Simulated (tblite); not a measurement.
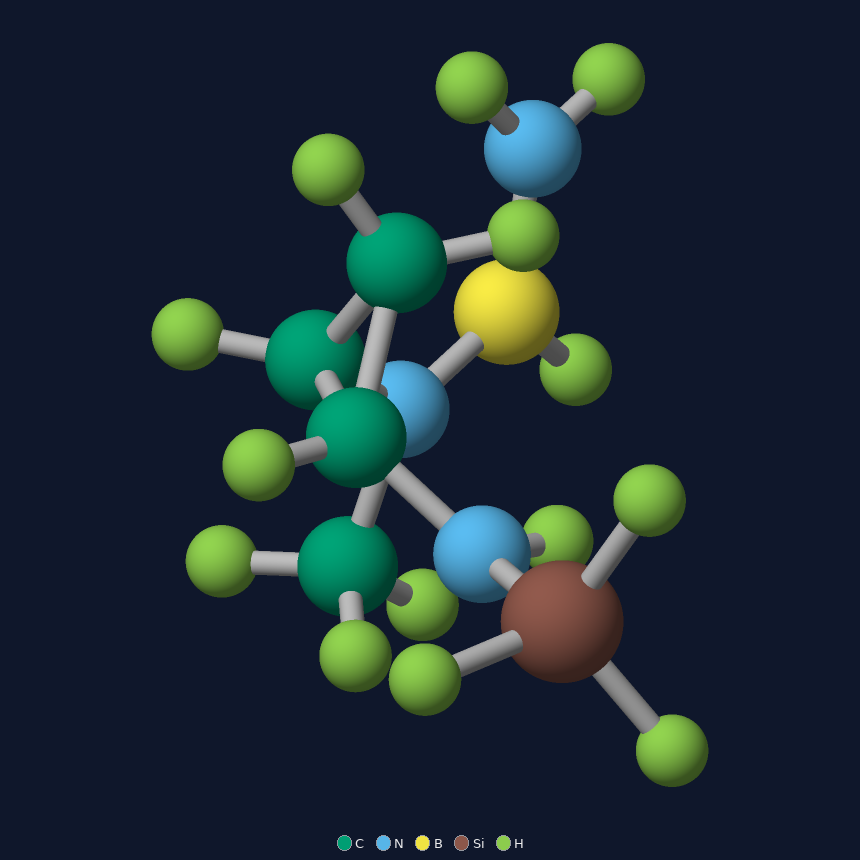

Figure made from data computed with tblite.

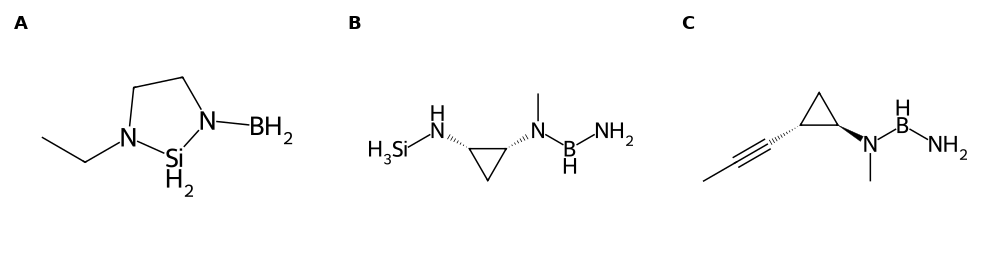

The first picture shows one of the molecules drawn in the second. Which?

B, `CN(BN)[C@@H]1C[C@@H]1N[SiH3]`.

Run times: 3 timed runs behind this (inputs of 21 to 23 atoms) took 1.5 to 1.8 s of wall time each, on one thread of Arm Neoverse N1. The hosts were shared with other jobs.
